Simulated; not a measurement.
# Minibands of CdI2/GeI2 superlattices, part 4 of 4

Aim: gap, minibands and decay constants of CdI2/GeI2 superlattices of several periods. The crystals are CdI2 1T layers and GeI2 1T layers, on a common net of side 4.25 Å (-0.7 % and +0.0 % against typed lattice constants near PBE's). Layer spacings come from each crystal relaxed along the normal on that net, and the joins take the mean spacing. The stacks are then relaxed. The first steps treat the bulk crystals alone.

PBE+D3(BJ) DFT, plane waves, PAW files (the session's first sound run).

So far, gap on path (eV): step 3 (band edges, strain -0.007, crystal CdI2 1T layers) 2.29; step 5 (band edges, strain 0, crystal GeI2 1T layers) 1.89; step 7 (band edges of the superlattice, atomic layers of each crystal 3×12) 1.92; step 10 (band edges of the superlattice, atomic layers of each crystal 6×3) 1.88.

## (11) Minibands and complex bands along the stacking, atomic layers of each crystal 6×3

This step: PBE DFT, plane waves, PAW files; complex bands by layer matching along the plane's normal.

The whole cell is now the period, so open channels are minibands and Im kz is the decay through the stack.

input.yaml reads:

```yaml
crystal:
  lattice:
    - [4.25, 0.0, 0.0]
    - [-2.125, 3.6806079661, 0.0]
    - [0.0, 0.0, 20.4417007386]
  atoms:
    - { symbol: I, position: [0.3333333333, 0.6666666667, 0.0] }
    - { symbol: Cd, position: [0.0, 0.0, 0.084472356] }
    - { symbol: I, position: [0.6666666667, 0.3333333333, 0.1689447119] }
    - { symbol: I, position: [0.3333333333, 0.6666666667, 0.3336459193] }
    - { symbol: Cd, position: [0.0, 0.0, 0.4181182753] }
    - { symbol: I, position: [0.6666666667, 0.3333333333, 0.5025906312] }
    - { symbol: I, position: [0.3333333333, 0.6666666667, 0.6662478173] }
    - { symbol: Ge, position: [0.0, 0.0, 0.7512953156] }
    - { symbol: I, position: [0.6666666667, 0.3333333333, 0.836342814] }
kpoints:
  mp_grid: { grid: [8, 8, 2] }
scf:
  occupations: { method: fixed }
  max_iter: 120
hamiltonian:
  xc: pbe
output:
  eigenvalues: true
  transmission:
    leads: [[0, 0]]
    kpoints: [[0.0, 0.0], [0.0, -0.5]]
    e_range: [-1.5, 3.38]
    de: 0.07
```

Command:

```console
$ dft run input.yaml --threads 4 --pin off --max-ram 10240MiB --backend cpu --events-out ev --progress --plain --runs-dir out
```

Numbers of over 12 decimals in the logs are rounded to 6 here.

The program printed:

```text
[...]
Crystal: 9 atoms, lattice volume = 319.761 Å³
Basis set: ecut = 420 eV, 6219 PW (Γ)
Bands: 94, of which v1, the nominal top of the filled ones, is band 78 counted from 1 (77 counted from 0)
Symmetry: 12 space group operations
[...]
k-points: 20 of 128
[...]
SCF iter   1: F=—  HF=-65885.777864 eV  |F-HF|=—  |Δ(HF+E_count)|=         —  Δρ=6.87e-4  dr2=8.69e-3  ethr=1.77e-3  ⟨swp⟩=5.0  Hψ=5827  notcnv=0  defer=266
[...]
SCF iter   7: F=-65885.777502 eV  HF=-65885.777502 eV  |F-HF|=1.19e-9  |Δ(HF+E_count)|=   2.01e-7  Δρ=4.20e-6  dr2=7.61e-8  ethr=6.41e-11  ⟨swp⟩=12.5  Hψ=10120  notcnv=0
SCF 1 converged in 7 iterations: F = -65885.777502 eV  dr2 = 7.61e-8
[...]
transmission: 26 of 52 steps passed
transmission: 52 of 52 steps passed
SCF converged after 7 iterations
Free energy (F): -65885.777502 eV
[...]
Internal energy: -65885.777502 eV  (E = F + TS)
E sigma→0 (E₀):  -65885.777502 eV
Fermi energy:    6.346070 eV
[...]
--- Band table (eV; the first three rows and the last of 20) ---
  k-point 0: bands = [... 74 lower, 5.8300, 5.9059, 5.9059, 5.9591, 8.4214, 8.7203, 9.0369, 9.0369, ... 12 higher]
  k-point 1: bands = [... 74 lower, 5.8230, 5.9094, 5.9094, 6.1390, 8.3399, 8.8442, 9.0369, 9.0369, ... 12 higher]
  k-point 2: bands = [... 74 lower, 5.8046, 5.8242, 5.9152, 6.3305, 8.7391, 9.0960, 9.2283, 9.3813, ... 12 higher]
  k-point 19: bands = [... 74 lower, 5.2065, 5.5525, 5.6302, 6.0149, 8.7422, 9.0625, 9.8299, 10.0148, ... 12 higher]
--- Transmission ---
  basis      : 139 plane waves across, 26 finite elements along
  points     : 2, as listed
[...]
crystal 0  : I6Cd2Ge1, at the sites [0, 0], period 20.4417 Å: whole cells are its period
[...]
channels       : 0.000000e0 a spin
[...]
slowest decay  : 0.2260 /Å at (0.0000, 0.0000)
```

It took 39 s on 4 threads of Arm Neoverse N1, shared host; peak memory 1.1 GiB.

This step gave:

```yaml
decay_constant_at_the_filling_level_zone_centre: 0.2260 Å⁻¹
decay_constant_at_the_filling_level_slowest_listed_point: 0.226 Å⁻¹
```

Lower lead, k parallel (0, 0); values up to 0.8816 1/Å, a degenerate pair printed once or twice; energies at which all values exceed this have no row. Im kz of the slowest decaying states against energy, zero at the highest filled level on the SCF mesh:

```
energy (eV)  decay 1 (Å⁻¹)  decay 2 (Å⁻¹)  decay 3 (Å⁻¹)
     -1.500          0.669              -              -
     -1.010          0.282              -              -
     -0.520         0.0328              -              -
     -0.030          0.117          0.470              -
      0.530          0.207          0.580              -
      1.020          0.226          0.613              -
      1.510          0.199          0.617          0.862
      2.000          0.595          0.786              -
      2.490          0.527          0.714              -
      2.980          0.528          0.639              -
```

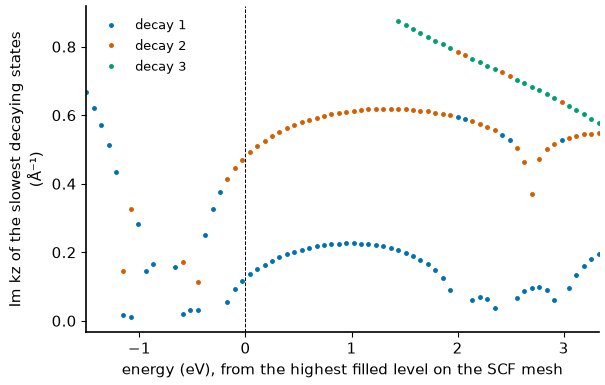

Im kz of the slowest decaying states, plotted against energy.

Lower lead, k parallel (0, -0.5); values up to 0.8816 1/Å, a degenerate pair printed once or twice; energies at which all values exceed this have no row. Table of Im kz of the slowest decaying states by energy, zero at the highest filled level on the SCF mesh:

```
energy (eV)  decay 1 (Å⁻¹)  decay 2 (Å⁻¹)  decay 3 (Å⁻¹)  decay 4 (Å⁻¹)
     -1.500         0.0776          0.185              -              -
     -1.010         0.0829          0.117              -              -
     -0.520         0.0899          0.144          0.215              -
     -0.030          0.216          0.252          0.334              -
      0.530          0.259          0.264          0.408              -
      1.020          0.242          0.276          0.439          0.835
      1.510          0.193          0.266          0.450          0.769
      2.000          0.236          0.447          0.699              -
      2.490          0.160          0.216          0.430          0.625
      2.980         0.0149          0.195          0.393          0.546
```

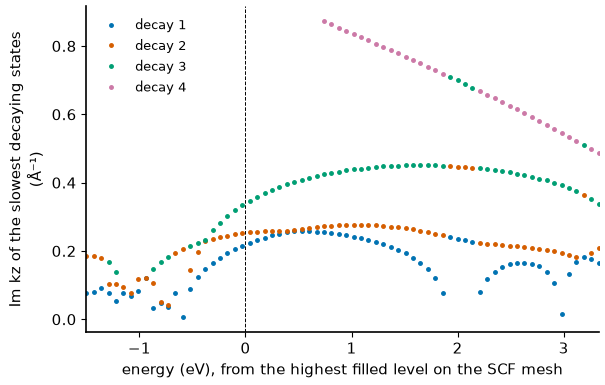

Im kz of the slowest decaying states against energy.

At the listed wavevectors the last open channel is at -0.24 eV and the next at +1.93 eV on the grid. At +0.95 eV, the grid energy nearest the filling level (the middle of the gap on the SCF mesh), the slowest state at the listed wavevectors decays with κ = 0.226 Å⁻¹, its amplitude falling by e over 4.4 Å.

## (12) Relaxing the interfaces, stack CdI2 3 / GeI2 3, atomic layers of each crystal 3×3

This step: PBE+D3(BJ) DFT, plane waves, PAW files.

System of this step: CdI2 (3) / GeI2 (3). The cell holds 6 atoms: 4 I, 1 Cd and 1 Ge. Cell: a = 4.250 Å, b = 4.250 Å, c = 13.621 Å, α = 90.0°, β = 90.0°, γ = 120.0°. Regions: 0: CdI2, 3 atoms (2 I and 1 Cd); 1: GeI2, 3 atoms (2 I and 1 Ge). The structure's axis is c.

The stack is relaxed at a fixed cell, since the spacings at the joins were only estimated. The total length stays as laid.

input.yaml reads:

```yaml
crystal:
  lattice:
    - [4.25, 0.0, 0.0]
    - [-2.125, 3.6806079661, 0.0]
    - [0.0, 0.0, 13.6214107033]
  atoms:
    - { symbol: I, position: [0.3333333333, 0.6666666667, 0.0] }
    - { symbol: Cd, position: [0.0, 0.0, 0.1267679728] }
    - { symbol: I, position: [0.6666666667, 0.3333333333, 0.2535359455] }
    - { symbol: I, position: [0.3333333333, 0.6666666667, 0.4991368817] }
    - { symbol: Ge, position: [0.0, 0.0, 0.6267679728] }
    - { symbol: I, position: [0.6666666667, 0.3333333333, 0.7543990638] }
kpoints:
  mp_grid: { grid: [8, 8, 2] }
scf:
  occupations: { method: fixed }
  max_iter: 120
hamiltonian:
  xc: pbe
  dispersion: d3bj
output:
  eigenvalues: false
  forces: true
relax:
  f_tol: 0.02
  max_steps: 40
```

The program printed:

```text
[...]
Crystal: 6 atoms, lattice volume = 213.074 Å³
Basis set: ecut = 420 eV, 4167 PW (Γ), exchange–correlation on 60×60×192 points (8 copies of the dense FFT grid, shifted against one another)
Bands: 62, of which v1, the nominal top of the filled ones, is band 51 counted from 1 (50 counted from 0)
Symmetry: 12 space group operations
[...]
k-points: 20 of 128
[...]
F+E_penalty+E_count = -42605.69301325 eV   max|allowed force component| = 3.930e-3 eV/Å
  atoms:
    - { symbol: I, position: [0.333333, 0.666667, 1.6666640290097234e-11] }
    - { symbol: Cd, position: [0.0, 0.0, 0.126768] }
    - { symbol: I, position: [0.666667, 0.333333, 0.253536] }
    - { symbol: I, position: [0.333333, 0.666667, 0.499137] }
    - { symbol: Ge, position: [0.0, 0.0, 0.626768] }
    - { symbol: I, position: [0.666667, 0.333333, 0.754399] }
[...]
[key lines of the parts left out:]
SCF converged after 2 iterations
Free energy (F): -42605.693013 eV
Fermi energy:    6.195850 eV
```

It took 6.8 s on 4 threads; peak memory 0.72 GiB.

Hardly anything moved in the relaxation; the energy changed by under 0.2 meV an atom.

The largest force component on a free atom ends at 0.0039 eV/Å.

## (13) Band edges of the superlattice, atomic layers of each crystal 3×3

This step: PBE DFT, plane waves, PAW files.

Another period, with its own band edges.

input.yaml: that of step 12 with these lines changed.

```diff
@@ -14,2 +14,3 @@
   mp_grid: { grid: [8, 8, 2] }
+  band_path: { path: [VBM, CBM], npoints: 24 }
 scf:
@@ -19,8 +20,6 @@
   xc: pbe
-  dispersion: d3bj
 output:
-  eigenvalues: false
-  forces: true
-relax:
-  f_tol: 0.02
-  max_steps: 40
+  eigenvalues: true
+  write_potential: true
+  write_density: true
+  volumetric_format: npy
```

The program printed:

```text
[...]
Crystal: 6 atoms, lattice volume = 213.074 Å³
Basis set: ecut = 420 eV, 4167 PW (Γ)
Bands: 62, of which v1, the nominal top of the filled ones, is band 51 counted from 1 (50 counted from 0)
Symmetry: 12 space group operations
[...]
k-points: 20 of 128
[...]
--- Band table (eV; the first three rows and the last of 20) ---
  k-point 0: bands = [... 47 lower, 5.5123, 5.6159, 5.7042, 5.7042, 8.3063, 8.8462, 8.8700, 8.8700, ... 7 higher]
  k-point 1: bands = [... 47 lower, 5.4435, 5.6943, 5.6943, 6.0462, 8.1677, 8.8719, 8.8719, 8.9813, ... 7 higher]
  k-point 2: bands = [... 47 lower, 5.3887, 5.5859, 5.6948, 6.1433, 8.5622, 8.9727, 9.0636, 9.3322, ... 7 higher]
  k-point 19: bands = [... 47 lower, 4.7797, 5.0419, 5.2133, 5.8821, 8.7065, 9.6554, 9.9219, 10.1761, ... 7 higher]
[key lines of the parts left out:]
SCF converged after 8 iterations
Free energy (F): -42603.787868 eV
Fermi energy:    6.195813 eV
```

Run time: 42 s. Hardware: 4 threads; peak memory 0.69 GiB; 2.7 min of CPU time.

The searched edges give 1.88 eV, against 1.89 eV on the mesh.

## (14) Minibands and complex bands along the stacking, atomic layers of each crystal 3×3

This step: PBE DFT, plane waves, PAW files; complex bands by layer matching along the plane's normal.

The whole cell is now the period, so open channels are minibands and Im kz is the decay through the stack.

input.yaml: that of step 13 with these lines changed.

```diff
@@ -14,3 +14,2 @@
   mp_grid: { grid: [8, 8, 2] }
-  band_path: { path: [VBM, CBM], npoints: 24 }
 scf:
@@ -22,4 +21,6 @@
   eigenvalues: true
-  write_potential: true
-  write_density: true
-  volumetric_format: npy
+  transmission:
+    leads: [[0, 0]]
+    kpoints: [[0.0, 0.0], [0.0, -0.5]]
+    e_range: [-1.5, 3.38]
+    de: 0.07
```

The program printed:

```text
[...]
Crystal: 6 atoms, lattice volume = 213.074 Å³
Basis set: ecut = 420 eV, 4167 PW (Γ)
Bands: 62, of which v1, the nominal top of the filled ones, is band 51 counted from 1 (50 counted from 0)
Symmetry: 12 space group operations
[...]
k-points: 20 of 128
[...]
k-point 19: bands = [... 47 lower, 4.7797, 5.0419, 5.2133, 5.8821, 8.7065, 9.6554, 9.9219, 10.1761, ... 7 higher]
--- Transmission ---
  basis      : 139 plane waves across, 17 finite elements along
  points     : 2, as listed
[...]
crystal 0  : I4Cd1Ge1, at the sites [0, 0], period 13.6214 Å: whole cells are its period
[...]
channels       : 0.000000e0 a spin
[...]
slowest decay  : 0.2438 /Å at (0.0000, -0.5000)
[key lines of the parts left out:]
SCF converged after 8 iterations
Free energy (F): -42603.787868 eV
Fermi energy:    6.195813 eV
```

It took 22 s on 4 threads; peak memory 0.79 GiB.

At the listed wavevectors the last open channel is at -0.17 eV and the next at +1.93 eV on the grid. At +0.95 eV, the grid energy nearest the filling level (the middle of the gap on the SCF mesh), the slowest state at the listed wavevectors decays with κ = 0.244 Å⁻¹, its amplitude falling by e over 4.1 Å.

## (15) A check of the settings

This step: PBE DFT, plane waves, PAW files; complex bands by layer matching along the plane's normal; changed: output.transmission.de = 1.0, output.transmission.e_range = [-2, 2].

This run repeats an earlier one, its twin (the minibands run), with two settings changed (output.transmission.e_range, output.transmission.de; files written aside). The setting was drawn as a possible misstep, on purpose.

input.yaml: that of step 14 with these lines changed.

```diff
@@ -24,3 +24,3 @@
     kpoints: [[0.0, 0.0], [0.0, -0.5]]
-    e_range: [-1.5, 3.38]
-    de: 0.07
+    e_range: [-2, 2]
+    de: 1.0
```

The program printed:

```text
[...]
Crystal: 6 atoms, lattice volume = 213.074 Å³
Basis set: ecut = 420 eV, 4167 PW (Γ)
Bands: 62, of which v1, the nominal top of the filled ones, is band 51 counted from 1 (50 counted from 0)
Symmetry: 12 space group operations
[...]
k-points: 20 of 128
[...]
SCF iter   1: F=—  HF=-42603.787893 eV  |F-HF|=—  |Δ(HF+E_count)|=         —  Δρ=7.28e-4  dr2=4.25e-3  ethr=1.77e-3  ⟨swp⟩=5.0  Hψ=3938  notcnv=0  defer=153
[...]
SCF iter   8: F=-42603.787868 eV  HF=-42603.787868 eV  |F-HF|=3.09e-9  |Δ(HF+E_count)|=   1.34e-8  Δρ=1.50e-6  dr2=6.70e-9  ethr=9.80e-11  ⟨swp⟩=14.5  Hψ=5843  notcnv=0
SCF 1 converged in 8 iterations: F = -42603.787868 eV  dr2 = 6.70e-9
[...]
transmission: 34 of 34 steps passed
SCF converged after 8 iterations
Free energy (F): -42603.787868 eV
[...]
Internal energy: -42603.787868 eV  (E = F + TS)
E sigma→0 (E₀):  -42603.787868 eV
Fermi energy:    6.195813 eV
[...]
--- Band table (eV; the first three rows and the last of 20) ---
  k-point 0: bands = [... 47 lower, 5.5123, 5.6159, 5.7042, 5.7042, 8.3063, 8.8462, 8.8700, 8.8700, ... 7 higher]
  k-point 1: bands = [... 47 lower, 5.4435, 5.6943, 5.6943, 6.0462, 8.1677, 8.8719, 8.8719, 8.9813, ... 7 higher]
  k-point 2: bands = [... 47 lower, 5.3887, 5.5859, 5.6948, 6.1433, 8.5622, 8.9727, 9.0636, 9.3322, ... 7 higher]
  k-point 19: bands = [... 47 lower, 4.7797, 5.0419, 5.2133, 5.8821, 8.7065, 9.6554, 9.9219, 10.1761, ... 7 higher]
--- Transmission ---
  basis      : 139 plane waves across, 17 finite elements along
  points     : 2, as listed
[...]
crystal 0  : I4Cd1Ge1, at the sites [0, 0], period 13.6214 Å: whole cells are its period
[...]
channels       : 0.000000e0 a spin
[...]
slowest decay  : 0.2406 /Å at (0.0000, -0.5000)
```

Run time: 11 s. Hardware: 4 threads; peak memory 0.92 GiB.

This number moved little. The least decay constant is 0.241 Å⁻¹ against 0.244 Å⁻¹ in the twin: a change of -1 %, at 0.48 times the CPU time.

Side by side:

```
                                                       quantity  this run  sound run  difference
         decay constant at the filling level, zone centre (Å⁻¹)   0.24949    0.24889      6.0e-4
decay constant at the filling level, slowest listed point (Å⁻¹)    0.2406     0.2438    -0.00320
```

## (16) Results

| Property | Result |
| --- | --- |
| gap, 3+12 layers | 1.92 eV |
| gap, 6+3 layers | 1.88 eV |
| gap, 3+3 layers | 1.88 eV |
| least decay at +0.95 eV, listed points, 3+12 layers | 0.287 Å⁻¹ |
| least decay at +0.95 eV, listed points, 6+3 layers | 0.226 Å⁻¹ |
| least decay at +0.95 eV, listed points, 3+3 layers | 0.244 Å⁻¹ |

In words: The gap is smallest for 6+3 layers and largest for 3+12, a spread of 0.037 eV (1.88 to 1.92 eV). Both layers differ between these two. Thickening the second crystal alone, from 3 to 12 planes, takes the gap from 1.88 to 1.92 eV. A semilocal functional narrows gaps.

[Logs are printed without paths, hosts, clocks, repeated set-up lines and the standing remarks that a program may print on its own settings, such as how far it seeks lower states.]

[Hosts, paths, dates, database ids (printed as entryN), source tags and the programs' standing remarks are cut or masked in the printed files.]
